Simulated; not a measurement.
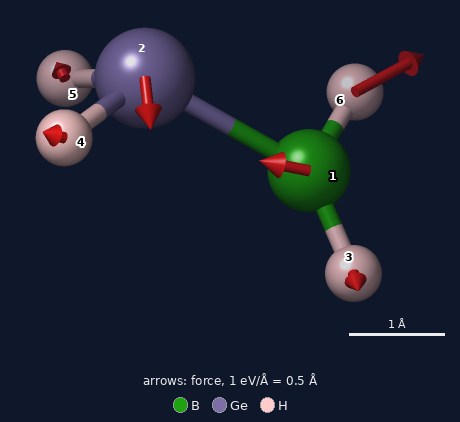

Starting geometry of BGeH₄ (multiplicity 2) with the computed forces as red arrows. A ball-and-stick model, seen from a free direction.

Method: UKS PBE-D4/def2-SVP. (force threshold 0.03 eV/Å; at most 250 steps)

What follows when this structure is relaxed?

It isn't relaxed: the largest force vector, on H6, is 2.11 eV/Å. The final displacements have little in common with the starting forces (cosine between the two patterns 0.27). The atom that moves furthest after the best rigid fit is H5 (0.68 Å). Largest moves by element: H 0.68 Å, Ge 0.43 Å, B 0.10 Å. Near-neighbour distances that change, for instance: B1–H6 1.150 → 1.214 Å, B1–Ge2 2.034 → 1.987 Å, B1–H3 1.192 → 1.213 Å, Ge2–H4 1.543 → 1.552 Å. Among the angles between lasting bonds that change: Ge2–B1–H6 97.9° → 118.9°, B1–Ge2–H5 105.9° → 125.1°, Ge2–B1–H3 137.4° → 118.7°. Over 5 geometry steps the energy falls by 17.0 kcal/mol. Largest force component: 1.5 eV/Å at the start, 0.027 eV/Å at the end. The run took 7 s on 2 threads of Arm Neoverse V2, on a shared host.
